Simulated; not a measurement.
## Offsets and T(E) for GaN/AlN

Is the second crystal in GaN/AlN a barrier for electrons, for holes, or both? The lead is GaN zinc blende(001) and the layer set into it AlN zinc blende(001), on a common net of side 3.217 Å (+0.0 % and +3.4 % against typed lattice constants near PBE's). Layer spacings come from each crystal relaxed along the normal on that net, and the joins take bond lengths estimated from both crystals. The first steps treat the bulk crystals alone. PBEsol has lattice constants of its own, so the true strain differs. A measured valence offset exists (0.60 eV, GaN higher) and is compared at the end.

Program: an electronic-structure code. Level of theory: PBEsol DFT, plane waves, PAW files, in the first sound run; inputs show where later runs differ. Results are calculated unless marked as measured.

## 1. Starting point

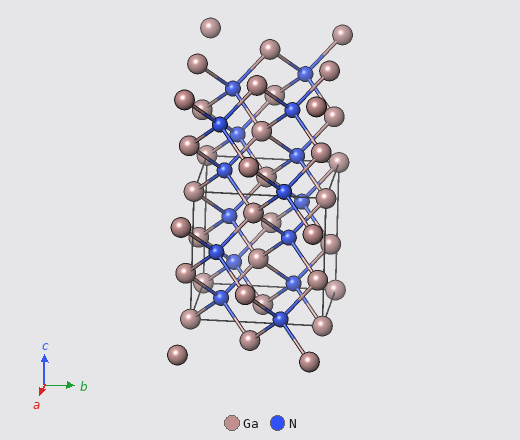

The starting structure, seen slightly off an axis (gallium pink, nitrogen blue). 2×1×2 cells are drawn. This picture shows the conventional cell, with its axes. Bonds to atoms that aren't drawn are left out. Some periodic images of atoms are drawn too.

## 2. Relaxing along the normal, strain -0.0001, crystal GaN zinc blende(001)

The crystal is held to the common net and relaxed along the normal.

input.yaml

```yaml
crystal:
  lattice:
    - [3.217, 0.0, 0.0]
    - [0.0, 3.217, 0.0]
    - [0.0, 0.0, 4.5503324789]
  atoms:
    - { symbol: Ga, position: [0.0, 0.0, 0.0] }
    - { symbol: "N", position: [0.5, 0.0, 0.25] }
    - { symbol: Ga, position: [0.5, 0.5, 0.5] }
    - { symbol: "N", position: [0.0, 0.5, 0.75] }
kpoints:
  mp_grid: { grid: [8, 8, 6] }
scf:
  occupations: { method: fixed }
  max_iter: 120
hamiltonian:
  xc: pbesol
output: {}
relax:
  f_tol: 0.01
  max_steps: 40
  cell: { fix: [a, b, angles] }
```

The run is started by

```
dft run input.yaml --threads 4 --pin off --max-ram 10240MiB --backend cpu --events-out ev --progress --plain --runs-dir out
```

Numbers of over 12 decimals in the logs are rounded to 6 here.

What it wrote:

```text
Engine: dft, aarch64-unknown-linux-gnu
Pseudopotentials: kind: paw
Pseudopotential: Ga, paw, valence charge 13, recommended cutoff 420 eV (normal), Ga.paw
Pseudopotential: N, paw, valence charge 5, recommended cutoff 420 eV (normal), N.paw
Functional definition: PBEsol
  exchange = pbesol_x
  correlation = pbesol_c
Crystal: 4 atoms, lattice volume = 47.092 Å³
Basis set: ecut = 420 eV, 919 PW (Γ), exchange–correlation on 48×48×64 points (8 copies of the dense FFT grid, shifted against one another)
Bands: 22, of which v1, the nominal top of the filled ones, is band 18 counted from 1 (17 counted from 0)
Symmetry: 16 space group operations
Space group: I-4m2 (ITA 119), of the structure as read, at distance tolerance 3.6e-5 Å
k-points: 60 of 384 (time reversal used)
Non-local potential: Ga, projectors of the file, l = 0: 2, l = 1: 2, l = 2: 3, l = 3: 1
Non-local potential: N, projectors of the file, l = 0: 2, l = 1: 2, l = 2: 1
PAW form: soft (Blöchl's): semilocal exchange-correlation on the pseudo side does not see the compensation charge
PAW frozen core: Ga, regenerated for the run's functional, and the local potential with it (the file was generated under x = pbe(κ = 0.804, μ = 0.219515), c = pbe(β = 0.066725))
PAW frozen core: N, regenerated for the run's functional, and the local potential with it (the file was generated under x = pbe(κ = 0.804, μ = 0.219515), c = pbe(β = 0.066725))
PAW one-centre angular grid: Ga, 590 points (default); XC on 64 Gauss nodes
PAW one-centre angular grid: N, 110 points (default); XC on 64 Gauss nodes
Initial density: superposition of atomic densities (neutral atoms: chi_scale 0, normalization atom), corrected by the library's trained network
Initial wavefunctions: pseudopotential atomic-orbital guess
Functional: x = pbesol(κ = 0.804, μ = 0.123457), c = pbesol(β = 0.046)
SCF iter   1: F=—  HF=-8245.659283 eV  |F-HF|=—  |Δ(HF+E_count)|=         —  Δρ=1.24e-2  dr2=7.19e-2  ethr=1.77e-3  ⟨swp⟩=4.3  Hψ=4572  notcnv=0  defer=82
preconditioner: auto → none  [insulator: Δε(μ)=1.388 eV  Ē_g=16.211 eV  n_scr=14 (ndim 8)  ℏωp=32.5 eV  f_vac=0.002  ε∞_Penn≈5.0]
SCF iter   2: F=—  HF=-8245.643422 eV  |F-HF|=—  |Δ(HF+E_count)|=   1.59e-2  Δρ=5.81e-3  dr2=1.46e-2  ethr=2.00e-4  ⟨swp⟩=2.1  Hψ=2350  notcnv=0  defer=120
SCF iter   3: F=—  HF=-8245.639226 eV  |F-HF|=—  |Δ(HF+E_count)|=   4.20e-3  Δρ=5.88e-4  dr2=1.03e-4  ethr=4.05e-5  ⟨swp⟩=2.0  Hψ=1844  notcnv=0  defer=120
SCF iter   4: F=—  HF=-8245.639228 eV  |F-HF|=—  |Δ(HF+E_count)|=   2.10e-6  Δρ=3.07e-4  dr2=1.99e-5  ethr=2.86e-7  ⟨swp⟩=2.5  Hψ=2337  notcnv=0  defer=45
SCF iter   5: F=—  HF=-8245.639270 eV  |F-HF|=—  |Δ(HF+E_count)|=   4.22e-5  Δρ=3.93e-5  dr2=2.46e-7  ethr=5.53e-8  ⟨swp⟩=2.1  Hψ=2411  notcnv=0
SCF iter   6: F=-8245.639271 eV  HF=-8245.639271 eV  |F-HF|=4.24e-9  |Δ(HF+E_count)|=   3.38e-7  Δρ=3.90e-6  dr2=2.86e-9  ethr=2.78e-10  ⟨swp⟩=4.0  Hψ=4776  notcnv=0
SCF 1 converged in 6 iterations: F = -8245.639271 eV  dr2 = 2.86e-9
  greatest PAW one-centre occupation: 0.995 electrons in one spin orbital (limit 2), on the Ga atom at site 2 (counted from 0), in its partial waves of l = 2
relax step   1: F+E_penalty+E_count = -8245.63927079 eV  Δ(F+E_penalty+E_count) = +0.000e0 eV  max|allowed force component| = 6.418e-17 eV/Å  Δτ_max = 0.0000 Å  P = -5.992 GPa  Ω = 47.092 Å³  fix = [a, b, alpha, beta, gamma]  reactions: a -5.980, b -5.980 GPa  (6 SCF iters, dr2 threshold 1.00e-7 eV, accepted)
Crystal: 4 atoms, lattice volume = 46.361 Å³
Basis set: ecut = 420 eV, 911 PW (Γ), exchange–correlation on 48×48×64 points (8 copies of the dense FFT grid, shifted against one another)
Initial density: handed on by an earlier stage of this run
Initial wavefunctions: those handed on with the density
iter 1 solved again at ethr=1.25e-5 eV; its pass at ethr=3.10e-3 eV (dr2=4.49e-3 eV) is discarded
SCF iter   1: F=—  HF=-8245.661150 eV  |F-HF|=—  |Δ(HF+E_count)|=         —  Δρ=3.07e-3  dr2=4.67e-3  ethr=1.25e-5  ⟨swp⟩=1.9  Hψ=6978  notcnv=0  defer=60
automatic band count: iteration 1 solves 21 bands in place of 22: the levels show a gap, and the empty bands left out lie too high to hold charge; the band table lists the bands solved (type scf.n_extra_bands for more)
preconditioner: auto → none  [insulator: Δε(μ)=1.566 eV  Ē_g=15.829 eV  n_scr=14 (ndim 8)  ℏωp=32.7 eV  f_vac=0.000  ε∞_Penn≈5.3]
SCF iter   2: F=—  HF=-8245.660205 eV  |F-HF|=—  |Δ(HF+E_count)|=   9.45e-4  Δρ=1.66e-3  dr2=1.01e-3  ethr=1.25e-5  ⟨swp⟩=2.1  Hψ=2424  notcnv=0  defer=60
SCF iter   3: F=—  HF=-8245.659957 eV  |F-HF|=—  |Δ(HF+E_count)|=   2.48e-4  Δρ=4.73e-4  dr2=6.35e-5  ethr=2.81e-6  ⟨swp⟩=2.0  Hψ=1767  notcnv=0  defer=60
SCF iter   4: F=—  HF=-8245.660007 eV  |F-HF|=—  |Δ(HF+E_count)|=   4.97e-5  Δρ=1.22e-4  dr2=4.06e-6  ethr=1.76e-7  ⟨swp⟩=2.4  Hψ=2435  notcnv=0
SCF iter   5: F=-8245.660005 eV  HF=-8245.660005 eV  |F-HF|=4.32e-8  |Δ(HF+E_count)|=   2.33e-6  Δρ=2.85e-5  dr2=1.44e-7  ethr=1.11e-9  ⟨swp⟩=5.0  Hψ=5662  notcnv=0
SCF 2 converged in 5 iterations: F = -8245.660005 eV  dr2 = 1.44e-7
relax step   2: F+E_penalty+E_count = -8245.66000469 eV  Δ(F+E_penalty+E_count) = -2.073e-2 eV  max|allowed force component| = 7.112e-17 eV/Å  Δτ_max = 0.0000 Å  P = -3.327 GPa  Ω = 46.361 Å³  energy of the carried Pulay correction = +2.314e-3 eV  fix = [a, b, alpha, beta, gamma]  reactions: a -3.967, b -3.967 GPa  (5 SCF iters, dr2 threshold 4.00e-7 eV, accepted)
Crystal: 4 atoms, lattice volume = 45.984 Å³
Basis set: ecut = 420 eV, 903 PW (Γ), exchange–correlation on 48×48×64 points (8 copies of the dense FFT grid, shifted against one another)
iter 1 solved again at ethr=3.32e-6 eV; its pass at ethr=3.10e-3 eV (dr2=1.20e-3 eV) is discarded
SCF iter   1: F=—  HF=-8245.663867 eV  |F-HF|=—  |Δ(HF+E_count)|=         —  Δρ=1.61e-3  dr2=1.27e-3  ethr=3.32e-6  ⟨swp⟩=2.0  Hψ=6109  notcnv=0  defer=60
automatic band count: iteration 1 solves 21 bands in place of 22: the levels show a gap, and the empty bands left out lie too high to hold charge; the band table lists the bands solved (type scf.n_extra_bands for more)
preconditioner: auto → none  [insulator: Δε(μ)=1.579 eV  Ē_g=15.879 eV  n_scr=14 (ndim 8)  ℏωp=32.9 eV  f_vac=0.000  ε∞_Penn≈5.3]
SCF iter   2: F=—  HF=-8245.663611 eV  |F-HF|=—  |Δ(HF+E_count)|=   2.56e-4  Δρ=8.63e-4  dr2=2.68e-4  ethr=3.32e-6  ⟨swp⟩=2.0  Hψ=2451  notcnv=0  defer=60
SCF iter   3: F=—  HF=-8245.663585 eV  |F-HF|=—  |Δ(HF+E_count)|=   2.66e-5  Δρ=2.52e-4  dr2=1.73e-5  ethr=7.44e-7  ⟨swp⟩=2.0  Hψ=1706  notcnv=0  defer=18
SCF iter   4: F=—  HF=-8245.663589 eV  |F-HF|=—  |Δ(HF+E_count)|=   4.51e-6  Δρ=6.51e-5  dr2=1.15e-6  ethr=4.81e-8  ⟨swp⟩=2.2  Hψ=2315  notcnv=0  defer=14
SCF iter   5: F=-8245.663588 eV  HF=-8245.663588 eV  |F-HF|=8.83e-9  |Δ(HF+E_count)|=   7.11e-7  Δρ=1.48e-5  dr2=3.92e-8  ethr=1.11e-9  ⟨swp⟩=4.9  Hψ=5601  notcnv=0
SCF 3 converged in 5 iterations: F = -8245.663588 eV  dr2 = 3.92e-8
relax step   3: F+E_penalty+E_count = -8245.66358838 eV  Δ(F+E_penalty+E_count) = -3.584e-3 eV  max|allowed force component| = 3.123e-17 eV/Å  Δτ_max = 0.0000 Å  P = -1.879 GPa  Ω = 45.984 Å³  energy of the carried Pulay correction = +3.520e-3 eV  fix = [a, b, alpha, beta, gamma]  reactions: a -2.834, b -2.834 GPa  (5 SCF iters, dr2 threshold 4.00e-7 eV, accepted)
[...]
relax step   4: F+E_penalty+E_count = -8245.66063853 eV  Δ(F+E_penalty+E_count) = +2.950e-3 eV  max|allowed force component| = 2.776e-17 eV/Å  Δτ_max = 0.0000 Å  P = -1.971 GPa  Ω = 45.984 Å³  fix = [a, b, alpha, beta, gamma]  reactions: a -2.895, b -2.895 GPa  stress off target by 1.24e-1 GPa on what of the cell is left free  SCF on the basis re-selected at this cell (its energy is not comparable with the rows above)  (6 SCF iters)
[...]
relax step   5: F+E_penalty+E_count = -8245.66072040 eV  Δ(F+E_penalty+E_count) = -8.187e-5 eV  max|allowed force component| = 7.112e-17 eV/Å  Δτ_max = 0.0000 Å  P = -1.883 GPa  Ω = 45.962 Å³  energy of the carried Pulay correction = +7.328e-5 eV  fix = [a, b, alpha, beta, gamma]  reactions: a -2.826, b -2.826 GPa  (4 SCF iters, dr2 threshold 3.82e-8 eV, accepted)
iter 1 solved again at ethr=2.27e-8 eV; its pass at ethr=3.10e-3 eV (dr2=8.18e-6 eV) is discarded
SCF iter   1: F=—  HF=-8245.660619 eV  |F-HF|=—  |Δ(HF+E_count)|=         —  Δρ=6.08e-6  dr2=5.50e-9  ethr=2.27e-8  ⟨swp⟩=3.1  Hψ=8520  notcnv=0  defer=116
preconditioner: auto → none  [insulator: Δε(μ)=1.566 eV  Ē_g=16.400 eV  n_scr=14 (ndim 8)  ℏωp=32.9 eV  f_vac=0.000  ε∞_Penn≈5.0]
SCF iter   2: F=—  HF=-8245.660624 eV  |F-HF|=—  |Δ(HF+E_count)|=   4.94e-6  Δρ=3.28e-6  dr2=2.48e-9  ethr=1.53e-11  ⟨swp⟩=2.0  Hψ=2400  notcnv=0  defer=42
SCF iter   3: F=—  HF=-8245.660624 eV  |F-HF|=—  |Δ(HF+E_count)|=  1.00e-10  Δρ=1.68e-6  dr2=3.18e-10  ethr=6.89e-12  ⟨swp⟩=2.0  Hψ=2286  notcnv=0  defer=42
SCF iter   4: F=—  HF=-8245.660624 eV  |F-HF|=—  |Δ(HF+E_count)|=  4.17e-10  Δρ=5.56e-7  dr2=7.14e-11  ethr=1.00e-12  ⟨swp⟩=2.0  Hψ=1681  notcnv=0  defer=42
SCF iter   5: F=-8245.660624 eV  HF=-8245.660624 eV  |F-HF|=1.82e-12  |Δ(HF+E_count)|=  3.64e-11  Δρ=9.27e-8  dr2=9.88e-13  ethr=1.00e-12  ⟨swp⟩=4.0  Hψ=4731  notcnv=0
SCF 6 converged in 5 iterations: F = -8245.660624 eV  dr2 = 9.88e-13
relax step   6: F+E_penalty+E_count = -8245.66062424 eV  Δ(F+E_penalty+E_count) = +9.616e-5 eV  max|allowed force component| = 6.939e-17 eV/Å  Δτ_max = 0.0000 Å  P = -1.885 GPa  Ω = 45.962 Å³  fix = [a, b, alpha, beta, gamma]  reactions: a -2.826, b -2.826 GPa  stress off target by 1.86e-3 GPa on what of the cell is left free  SCF on the basis re-selected at this cell (its energy is not comparable with the rows above)  (5 SCF iters)
basis re-selected at this cell: Δ(F+E_penalty+E_count) = +9.616e-5 eV, ΔP = -0.001 GPa vs the last step (what re-selecting the basis moved, of the pressure what is left beyond the Pulay correction that the steps carried, after the strain that the cell walked since its last selection, with what the two solves' SCF thresholds leave and, on support functions, any second-order correction that the steps lacked; it is no m [...]
SCF converged after 5 iterations
Free energy (F): -8245.660624 eV
Harris-Foulkes:  -8245.660624 eV  (|F-HF|=1.82e-12)
Internal energy: -8245.660624 eV  (E = F + TS)
E sigma→0 (E₀):  -8245.660624 eV
Fermi energy:    9.519471 eV
--- Per-component energies (eV) ---
  E_band       = -18.394031
  E_kinetic    = 492.493944
  E_local      = -3905.846057  (includes V_loc(G=0)·N_el)
  E_nonlocal   = 950.798420
  E_hartree    = 1792.778930
  E_xc         = -255.085454
  E_vxc        = -267.334743  (∫ρ·V_xc dr)
  E_paw        = -4151.811711  (= ΣΔE_a)
  E_vpaw       = -874.063546  (= ΣTr[D̂ρ^β])
  E_aug_tail   = 0.000083  (compensation charges beyond the density's cutoff)
  E_ewald      = -3170.770933
  E_core_change = 1.782153  (= ΣΔE_core)
  E_smearing   = -0.000000  (= −TS)
  E_closure    = 0.000000  (closes the sum)
  Σ components = -8245.660624   (vs F -8245.660624, Δ=0.00e0)
--- Forces (eV/Å), atoms counted from 1 ---
  atom   1  Ga    -0.00000000    -0.00000000    -0.00000000
  atom   2  N      0.00000000     0.00000000     0.00000000
  atom   3  Ga    -0.00000000    -0.00000000    -0.00000000
  atom   4  N      0.00000000     0.00000000     0.00000000
  max |Σ_I F_I| component: 1.11e-16 eV/Å
--- Stress (GPa, compression-positive) ---
       -2.826270       0.000000      -0.000000
        0.000000      -2.826270       0.000000
       -0.000000       0.000000      -0.001856
  P = ⅓ Tr σ = -1.8848 GPa (-18.848 kbar)
--- Relaxed structure (4 steps of the walk, 4 accepted, 2 SCFs on fresh bases) ---
  F+E_penalty+E_count = -8245.66062424 eV   max|allowed force component| = 6.939e-17 eV/Å   (the final SCF, on the basis selected at the relaxed cell)
  cell:  # Å, volume = 45.9616 Å³
    - [3.217, 0.0, 0]
    - [0.0, 3.217, 0]
    - [0, 0, 4.441123]
  atoms:
    - { symbol: Ga, position: [0, 0, 0] }
    - { symbol: N, position: [0.500000, 0, 0.250000] }
    - { symbol: Ga, position: [0.500000, 0.500000, 0.500000] }
    - { symbol: N, position: [0, 0.500000, 0.750000] }
```

Run time: 6.3 s. Hardware: 4 threads of Arm Neoverse V2, shared host; peak memory 0.38 GiB; 23 s of CPU time.

The steps of the relaxation:

| step | energy less that of the first step (eV) | largest force component (eV/Å) | pressure (GPa) | volume (Å³) |
| --- | --- | --- | --- | --- |
| 1 | 0.0000 | 0.0000 | -5.99 | 47.09 |
| 2 | -0.0207 | 0.0000 | -3.33 | 46.36 |
| 3 | -0.0243 | 0.0000 | -1.88 | 45.98 |
| 4* | -0.0214 | 0.0000 | -1.97 | 45.98 |
| 5 | -0.0214 | 0.0000 | -1.88 | 45.96 |
| 6* | -0.0214 | 0.0000 | -1.88 | 45.96 |

Relaxation steps marked * repeat the geometry before them on a plane-wave basis chosen anew for their cell, so energy and pressure can jump there.

Forces are held to the 16 operations that the run works with; a distortion that breaks them can't arise in this run.

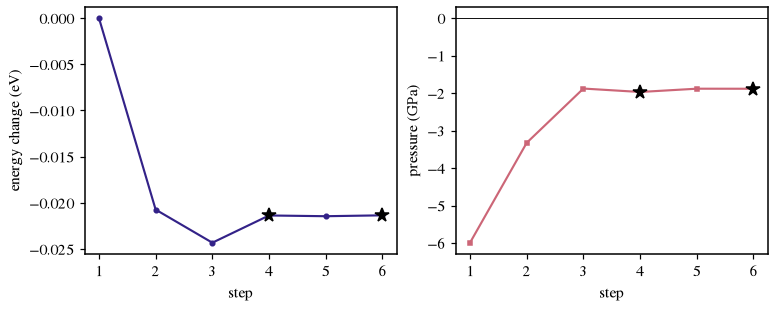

Energy and pressure along the relaxation. Stars mark steps on a basis chosen anew.

```
     cell as run  before  after  change
           a (Å)   3.217  3.217  +0.0 %
           b (Å)   3.217  3.217  +0.0 %
           c (Å)   4.550  4.441  -2.4 %
volume (Å³/atom)   11.77  11.49  -2.4 %
```

Final coordinates:

```xyz
4
Lattice="3.2170 0.0000 0.0000 0.0000 3.2170 0.0000 0.0000 0.0000 4.4411" Properties=species:S:1:pos:R:3 pbc="T T T"
Ga    0.0000    0.0000    0.0000
N     1.6085    0.0000    1.1103
Ga    1.6085    1.6085    2.2206
N     0.0000    1.6085    3.3308
```

Numbers from this step:

- free energy: -8245.6606 eV
- Fermi energy: 9.519 eV
- pressure: -1.885 GPa

## 3. The bulk crystal and its band edges, strain -0.0001, crystal GaN zinc blende(001)

The band edges of this cell are searched, off the mesh as well.

Edit input.yaml of step 2 so:

```diff
@@ -4,3 +4,3 @@
     - [0.0, 3.217, 0.0]
-    - [0.0, 0.0, 4.5503324789]
+    - [0.0, 0.0, 4.4411225673]
   atoms:
@@ -12,2 +12,3 @@
   mp_grid: { grid: [8, 8, 6] }
+  band_path: { path: [VBM, CBM], npoints: 24 }
 scf:
@@ -17,6 +18,7 @@
   xc: pbesol
-output: {}
-relax:
-  f_tol: 0.01
-  max_steps: 40
-  cell: { fix: [a, b, angles] }
+output:
+  eigenvalues: true
+checkpoint:
+  write: GaN.run
+  compress: false
+  write_wavefunctions: false
```

What it wrote:

```text
[...]
Crystal: 4 atoms, lattice volume = 45.962 Å³
Basis set: ecut = 420 eV, 903 PW (Γ)
Bands: 22, of which v1, the nominal top of the filled ones, is band 18 counted from 1 (17 counted from 0)
Symmetry: 16 space group operations
[...]
k-points: 60 of 384 (time reversal used)
[...]
SCF iter   1: F=—  HF=-8245.679845 eV  |F-HF|=—  |Δ(HF+E_count)|=         —  Δρ=1.23e-2  dr2=6.81e-2  ethr=1.77e-3  ⟨swp⟩=4.3  Hψ=4620  notcnv=0  defer=81
[...]
SCF iter   6: F=-8245.660622 eV  HF=-8245.660622 eV  |F-HF|=9.82e-11  |Δ(HF+E_count)|=   3.02e-7  Δρ=3.68e-6  dr2=2.77e-9  ethr=2.78e-10  ⟨swp⟩=4.3  Hψ=4252  notcnv=0
SCF 1 converged in 6 iterations: F = -8245.660622 eV  dr2 = 2.77e-9
[...]
NSCF: frozen V_eff on 40 k-points
[...]
SCF converged after 6 iterations
Free energy (F): -8245.660622 eV
[...]
Internal energy: -8245.660622 eV  (E = F + TS)
E sigma→0 (E₀):  -8245.660622 eV
Fermi energy:    9.519487 eV
[...]
--- Band table (eV; the first three rows and the last of 60) ---
  k-point 0: bands = [... 14 lower, 6.6098, 9.4123, 9.4123, 9.5195, 11.0853, 12.5720, 15.7237, 19.5856]
  k-point 1: bands = [... 14 lower, 6.7683, 8.6405, 9.1816, 9.1816, 12.0020, 12.8551, 15.8374, 18.9464]
  k-point 2: bands = [... 14 lower, 7.2163, 7.3504, 8.5931, 8.5931, 13.2763, 13.5586, 16.1070, 17.6710]
  k-point 59: bands = [... 14 lower, 5.7162, 5.7162, 5.7689, 5.7689, 15.6762, 15.6762, 17.7933, 17.7933]
```

Elapsed: 3.3 s, on 4 threads; peak memory 0.37 GiB; 12 s of CPU time.

Numbers from this step:

```
gap on the k-mesh   : 1.566 eV
gap on path         : 1.565 eV, by band count; negative where bands overlap
edge places on path : 0.001199, 0.007193 1/A along the path
```

Electronic bands along the path, in eV, zero at the Fermi level (highest filled level under fixed occupations); v1 is the highest filled band, c1 the lowest empty one:

```
point     v4     v3     v2    v1    c1    c2    c3
  VBM  -2.91  -0.11  -0.11  0.00  1.57  3.05  6.20
  CBM  -2.91  -0.11  -0.11  0.00  1.57  3.05  6.20
```

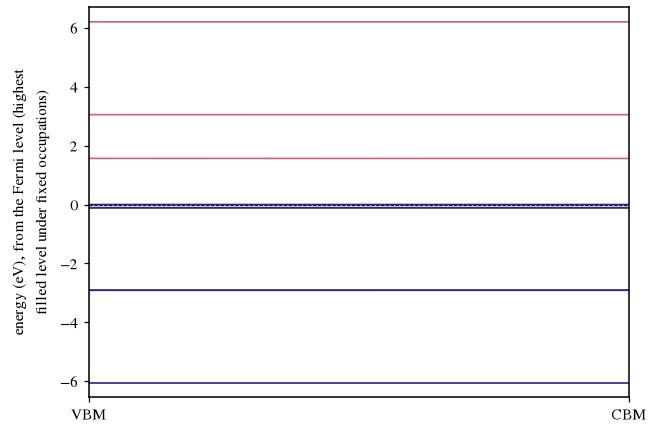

Electronic bands along the path; lines of filled and empty bands in two colours.

The searched edges give 1.57 eV, as on the mesh.

(Part 1 of 5 ends here.)

[Logs are printed without paths, hosts, clocks, repeated set-up lines and the standing remarks that a program may print on its own settings, such as how far it seeks lower states.]

[Hosts, paths, dates, database ids (printed as entryN), source tags and the programs' standing remarks are cut or masked in the printed files.]
